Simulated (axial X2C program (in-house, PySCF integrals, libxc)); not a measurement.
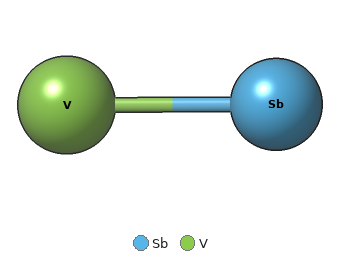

Figure 1. The molecule at the reference distance of 2.615 Å.

# Relativistic diatomic calculation, with input and output: SbV

- system: SbV, single determinant with Ω = 1.
- method: PBE0, two-component X2C with atomic mean-field Coulomb and Gaunt terms, Sb dyall-cv3z, V dyall-cv3z (cores contracted) (axial X2C program (in-house, PySCF integrals, libxc))

Input:
```
{"zs": [51, 23], "q": 0, "bas": ["dyall-cv3z", "dyall-cv3z"], "levels": ["PBE0", "HF", "TPSSh"], "cc": true, "r0": 2.74, "thr": -1.0, "nmax": 90, "npts": 10, "nst": 2, "ntry": 6}
```

The line is the task of a batch: nuclear charges, charge, bases, the levels to run, a first guess of the distance and further settings. This report covers PBE0 with spin-orbit coupling. The log is that of the reference distance 2.615 Å.

Hardware: 1 thread of Arm Neoverse V1, 24 GiB of memory available, shared host.

The run was one of a batch that the task file lists, launched with:
```bash
python <driver script> task.json out
```

Output:
```
two-component X2C + atomic mean field  PBE0
basis functions 240  fitting functions 1290  grid points 5803
iter        total energy     max residual
   1      -7425.735925196     2.65e+00
   2      -7426.557026761     1.59e-01
   3      -7426.582870143     2.78e-02
   4      -7426.586460464     3.47e-02
   5      -7426.586501449     9.70e-03
   6      -7426.587778952     9.10e-03
   7      -7426.587834644     4.62e-03
   8      -7426.587846787     1.54e-04
   9      -7426.587846901     2.89e-04
  10      -7426.587847221     6.03e-05
  11      -7426.587847261     2.39e-05
  12      -7426.587847280     1.27e-05
  13      -7426.587847282     4.38e-06
converged
one-electron -10673.37133220  Coulomb 3230.72312381  exact exchange -53.47700837  xc functional -163.83332027  nuclear repulsion 237.37088658  atomic mean-field constant -4.00019684
```

The points of the curve:

```
R (Å)   E (hartree)  dipole (D; origin at the first atom, positive when the second is positive)  highest filled (eV)  lowest empty (eV)
2.458  −7426.585017                                                                        4.90                −5.24              −2.66
2.537  −7426.587314                                                                        4.85                −5.17              −2.63
2.615  −7426.587847                                                                        4.79                −5.10              −2.62
2.707  −7426.586873                                                                        4.69                −5.02              −2.61
2.798  −7426.584718                                                                        4.58                −4.95              −2.60
```

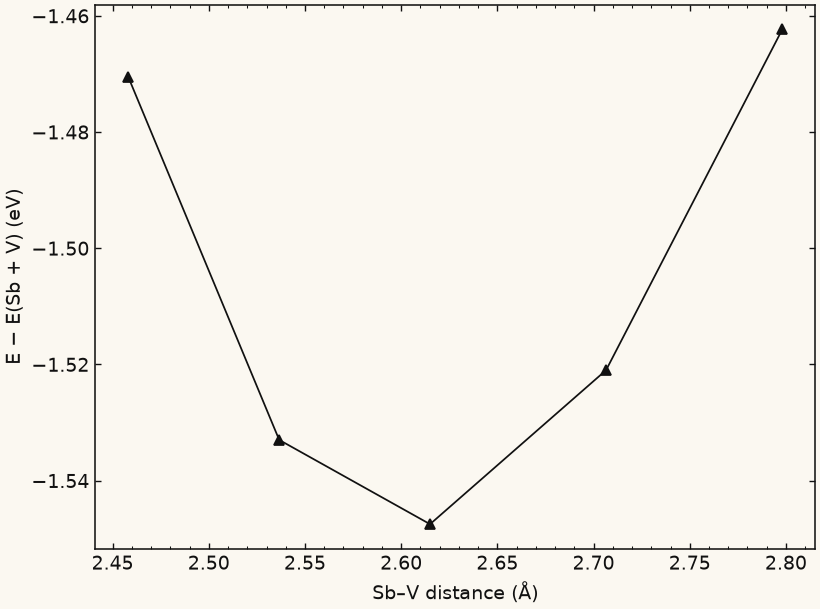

Figure 2. Energy at 5 bond lengths, for one set of occupations held fixed; the line joins the points. A polynomial of degree 3 through 5 points gives rₑ = 2.604 Å, ωₑ = 211.5 cm⁻¹ and Bₑ = 0.06935 cm⁻¹. The minimum lies 1.55 eV below Sb + V, each computed as one determinant at the same level.

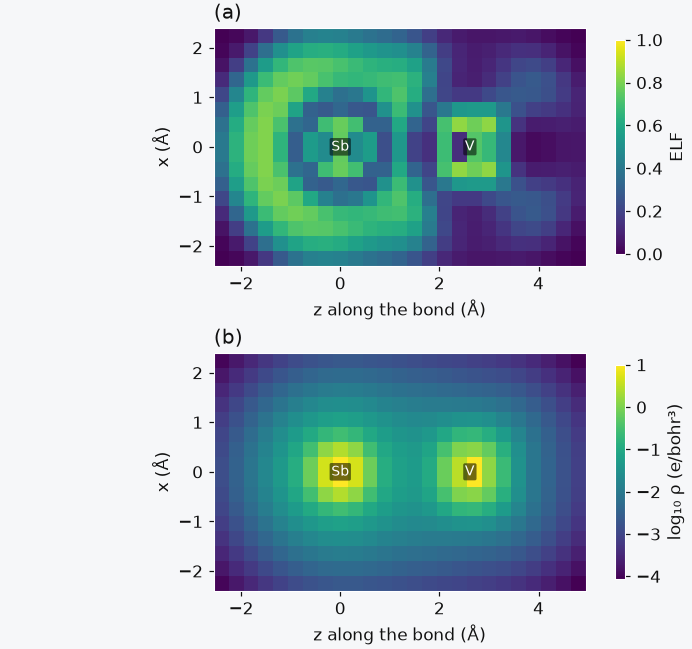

Figure 3. (a) electron localisation function; (b) electron density on a logarithmic scale, in a plane that holds the axis, at 2.62 Å, on points 0.3 Å apart (one half computed, the other mirrored); the structure near the nuclei is finer than these points.

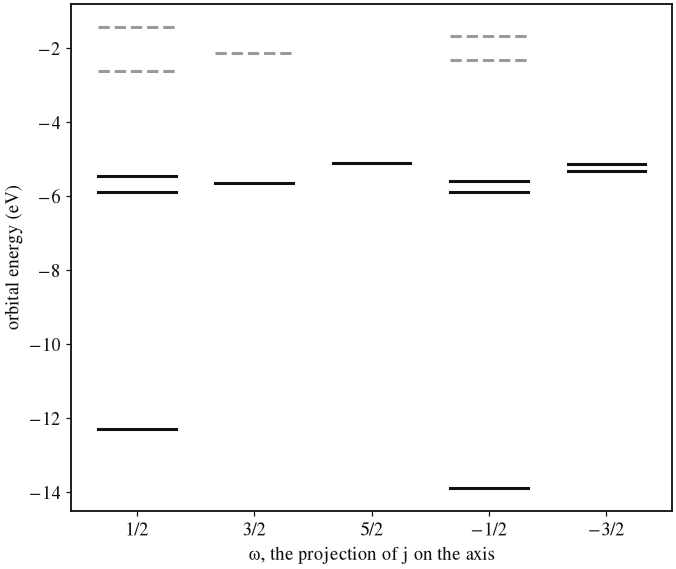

Figure 4. Orbital energies near the frontier at 2.62 Å, filled (solid) and empty (dashed). The highest filled spinor (5/2; 100 % V d) lies at −5.10 eV, the lowest empty one (1/2; 38 % V s, 23 % V p) at −2.62 eV.

Key numbers:

```tsv
quantity	value
outcome	converged
bond length rₑ	2.604 Å
ωₑ	211.5 cm⁻¹
energy at the minimum	−7426.58786 hartree
depth below the fragments	1.55 eV
wall time	17 s
peak memory	0.72 GiB
```

Notes:

Caveats: 5 of the 10 points asked for were kept.
